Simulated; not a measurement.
Input file:

```
crystal:
  lattice:
    - [-4.8403911975, 4.8403911975, 0.0]
    - [0.0, 4.8403911975, -4.8403911975]
    - [-4.8403911975, 0.0, -4.8403911975]
  atoms:
    - { symbol: Th, position: [0.0, 0.0, 0.0] }
    - { symbol: Th, position: [0.5, 0.5, 0.5] }
    - { symbol: Tl, position: [0.0, 0.5, 0.0] }
    - { symbol: Tl, position: [0.5, 0.0, 0.5] }
    - { symbol: Tl, position: [0.5, 0.0, 0.0] }
    - { symbol: Tl, position: [0.0, 0.5, 0.5] }
    - { symbol: Tl, position: [0.0, 0.0, 0.5] }
    - { symbol: Tl, position: [0.5, 0.5, 0.0] }
    - { symbol: O, position: [1.25, -0.75, -0.25] }
basis:
  ecutwfc: 420
kpoints:
  mp_grid: { grid: [6, 6, 6] }
hamiltonian:
  xc: pbe
scf:
  occupations: { method: gaussian, width: 0.15 }
output:
  forces: true
  stress: true
  eigenvalues: true
  write_density: true
  write_potential: true
  elf: true
  volumetric_format: npy
relax:
  adjacent_minimum: "off"
  f_tol: 0.03
  max_steps: 40
```

Command:

```sh
dft run input.yaml --threads 4 --pin off --max-ram 10240MiB --backend cpu --events-out ev --progress --plain --runs-dir out
```

The fields are those of the relaxed geometry.

Built by placing these elements on a known structure type; computed pressure about 5 GPa in this cell.

Theory: DFT PBE, scalar-relativistic, plane waves, PAW.

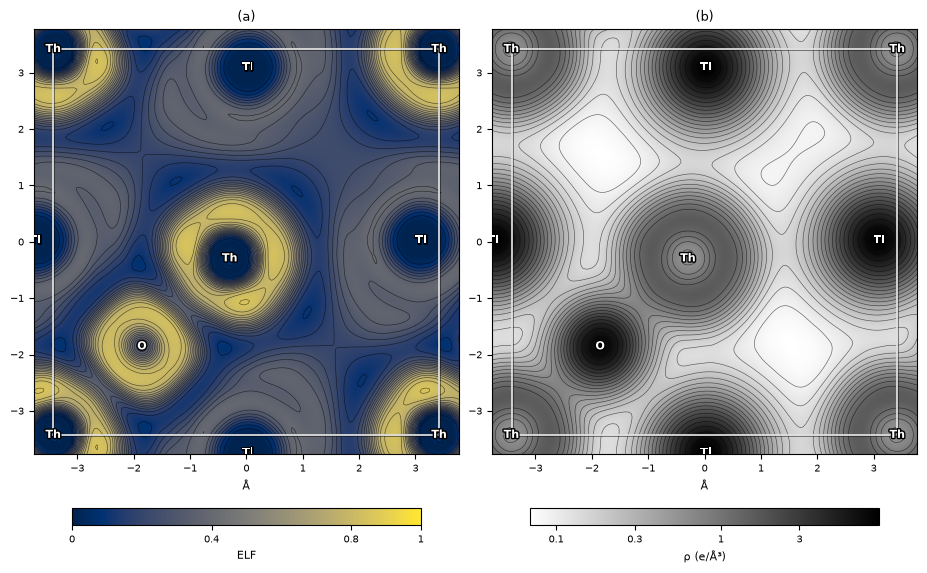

Th₂Tl₆O (distorted or defective cell). (a) ELF; (b) valence electron density on the (011) plane of the calculation cell.

Core electrons are frozen (PAW), and the valence fields are smoothed inside the atomic spheres.

> What do the fields say about this system?

The plane passes through Th, Tl and O nuclei. Th–O (2.21 Å): ρ at the midpoint is about 0.78 e/Å³; the ELF peaks at about 0.85 in the valence shell of O, 0.6 Å from its nucleus, and drops to about 0.35 between the two atoms. Tl–O (2.67 Å): the density is about 0.24 e/Å³ at the midpoint; the ELF is about 0.15 at the midpoint (no localised pair shows between them). Between the atoms the lowest density in this plane is 0.07 e/Å³. The features right at Th lie inside the PAW spheres, where the map follows smoothed inner orbitals and isn't to be read closely.

Cost: the PBE relaxation behind this (9 atoms in its input) needed 40 s (wall time) on 4 threads of Intel Xeon Platinum 8259CL (Skylake/Cascade Lake), with a peak memory of 0.98 GiB. The host was shared, so the time is rough. The program was a development build.
